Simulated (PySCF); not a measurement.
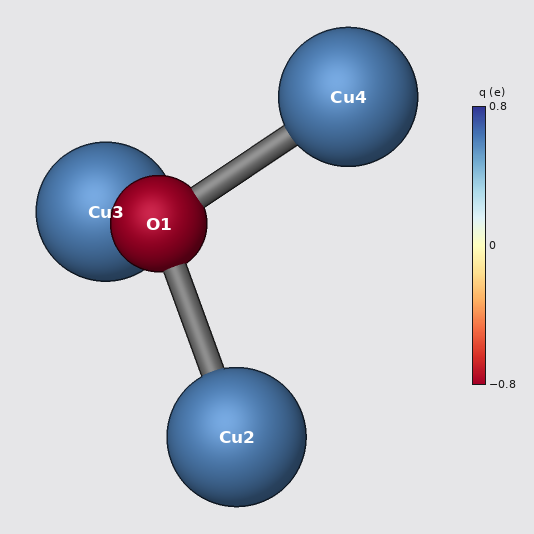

Atoms are coloured by their atomic polar tensor charges. The species has charge +1 and is a spin singlet. Computed geometry: B3LYP/def2-SVP optimisation. Properties computed with RKS-based B3LYP, O def2-SVP, Cu def2-SVP; non-relativistic; density fitting (PySCF 2.14.0).

List the atomic polar tensor charges.

```json
{"atom": "O1", "value (e)": "−0.80"}
{"atom": "Cu2", "value (e)": "0.60"}
{"atom": "Cu3", "value (e)": "0.60"}
{"atom": "Cu4", "value (e)": "0.60"}
```

The search tried a few shapes and spins; others may lie lower.

The PySCF run behind this (4 atoms in its input) needed 43 s of wall time on 4 threads (processor not recorded).
